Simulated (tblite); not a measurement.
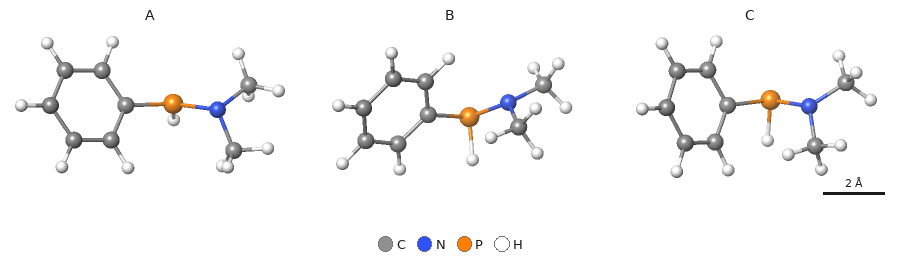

3 geometries from one relaxation of C₈H₁₂NP, in shuffled order. A ball-and-stick model, seen at a tilt.

Level of theory: GFN2-xTB geometry optimisation, gas phase in tblite 0.8.0. 

### Put them in the order of the run, from the start to the converged end.

A, C, B. They are steps 0, 72, 179, at +52.8 kcal/mol, +3.80 kcal/mol relative to the last. After 179 geometry steps the energy has fallen by 52.8 kcal/mol. The largest move after the best rigid fit is that of an H atom, 2.18 Å. By element the largest moves are H 2.18 Å, C 1.21 Å, P 0.79 Å, N 0.71 Å. Near-neighbour distances that change, for instance: N–P 1.755 → 1.704 Å, C–P 1.791 → 1.834 Å, C–H 1.130 → 1.092 Å, C–H 1.096 → 1.081 Å. Bond angles that change, for instance: C–P–H 116.9° → 93.4°, N–P–C 117.5° → 98.8°, N–P–H 116.6° → 101.0°.
